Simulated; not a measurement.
## Electronic structure of BrGaH₄O₂Si in real space

The calculation's input:

```
crystal:
  periodic: [false, false, false]
  atoms:
    - {symbol: O, position_ang: [2.552062, 1.465434, 0.354776]}
    - {symbol: Ga, position_ang: [1.423800, 0.109184, 0.275263]}
    - {symbol: Br, position_ang: [2.150021, -1.992547, 0.656057]}
    - {symbol: O, position_ang: [-0.268698, 0.437135, -0.106922]}
    - {symbol: Si, position_ang: [-1.667617, -0.395962, -0.293022]}
    - {symbol: H, position_ang: [2.123982, 2.306979, 0.174519]}
    - {symbol: H, position_ang: [-2.488346, 0.291559, -1.322191]}
    - {symbol: H, position_ang: [-1.406496, -1.794695, -0.728457]}
    - {symbol: H, position_ang: [-2.418708, -0.427097, 0.989987]}
basis:
  gaussian: {orbitals: def2-TZVPP}
hamiltonian: {xc: pbe0, dispersion: d4}
output: {orbitals: {seedname: orbitals}}
```

Run with:

```sh
dft run in.yaml --threads 2 --pin off --events-out ev --progress --plain --max-ram 20480MiB --backend cpu
```

Geometry: PBE0-D4/def2-TZVP.

Level of theory: RKS PBE0-D4/def2-TZVPP.

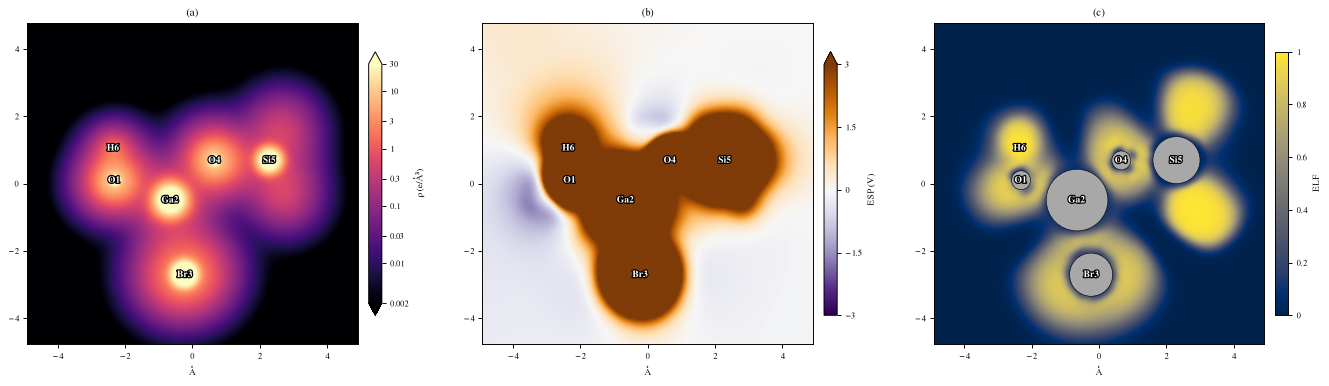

Figure 1. (a) total electron density; (b) molecular electrostatic potential; (c) ELF on the plane of atoms Ga2, O4 and Si5. Grey discs cover the atomic cores in the ELF map.

**Interpret the plot.**

- The plane passes through O, Ga, Br, Si and H nuclei.
- Si–O (1.64 Å): ρ is about 1.2 e/Å³ halfway; the ELF peaks at about 0.85 between the atoms, as expected for a polar covalent bond.
- Ga–O (1.77 Å): the density is about 0.93 e/Å³ at the midpoint; the ELF peaks at about 0.85 in the valence shell of O, 0.6 Å from its nucleus, and is about 0.20 at the midpoint.
- Ga–Br (2.26 Å): ρ at the midpoint is about 0.69 e/Å³; the ELF peaks at about 0.75 in the valence shell of Br, 1.0 Å from its nucleus, and is about 0.65 at the midpoint.
- O–H (0.96 Å): ρ at the midpoint is about 3.8 e/Å³; the ELF climbs to about 1 towards the hydrogen, as it does in any bond to H; an ordinary covalent bond to hydrogen.
- The ELF also peaks beside Br3, O1 and O4, away from the bonds: lone-pair regions.
- In this plane, outside the dense part of the molecule, the potential is most negative (−1.6 V) near O1.

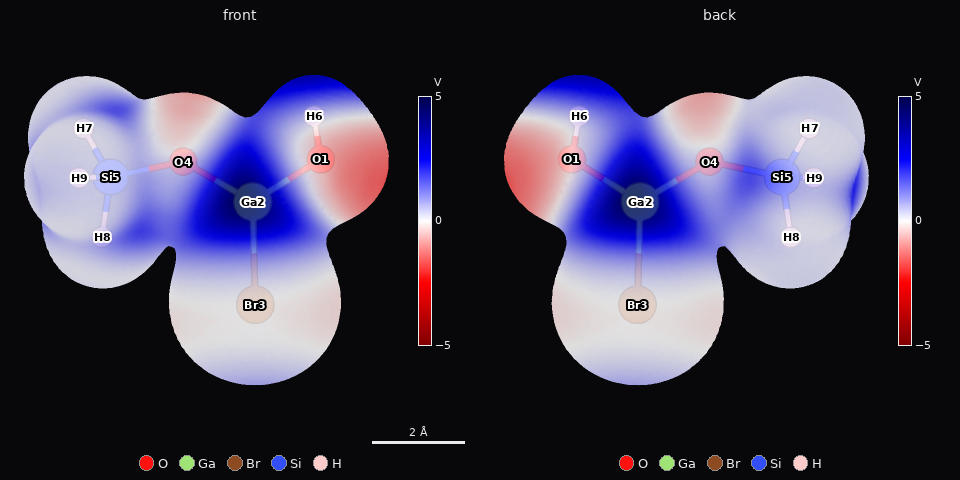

Figure 2. The molecular electrostatic potential painted on the density surface at 0.004 e/bohr³, seen from the front and from behind; the colour scale runs from red (negative) to blue (positive).

**Which sites attract a positive test charge, and which a negative one?**

A positive charge is drawn to the negative regions and a negative charge to the positive ones. The most negative region (about −1.5 V) lies over O1, the most positive (about +4.5 V) over Ga2. Br3 shows a σ-hole: about +0.8 V at the tip opposite its bond, against about −0.1 V on its flanks. O1 is a likely acceptor of a hydrogen bond.

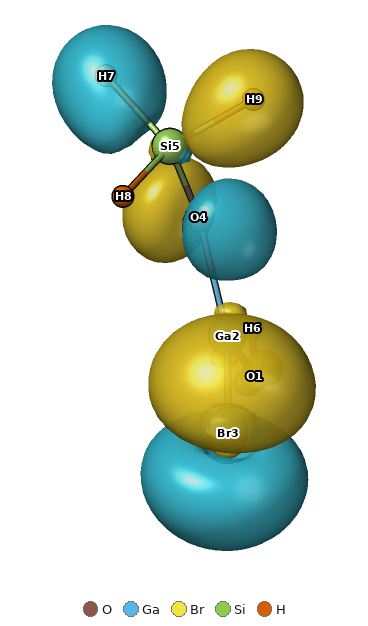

Figure 3. The HOMO at ±0.1 Å⁻³ᐟ² (yellow and cyan are the two phases), seen at an oblique angle.

**What is the character of this orbital?**

It lies mainly on Br3 (about 55 %), O4 (about 15 %), Si5 (about 10 %), H7 (about 5 %) and H9 (about 5 %). Its energy is −8.79 eV.

The PBE0-D4/def2-TZVPP single point behind this (9 atoms in its input) needed 8.5 s on 2 threads of AMD EPYC 7R13. The host was shared with other jobs. The program was a development build.
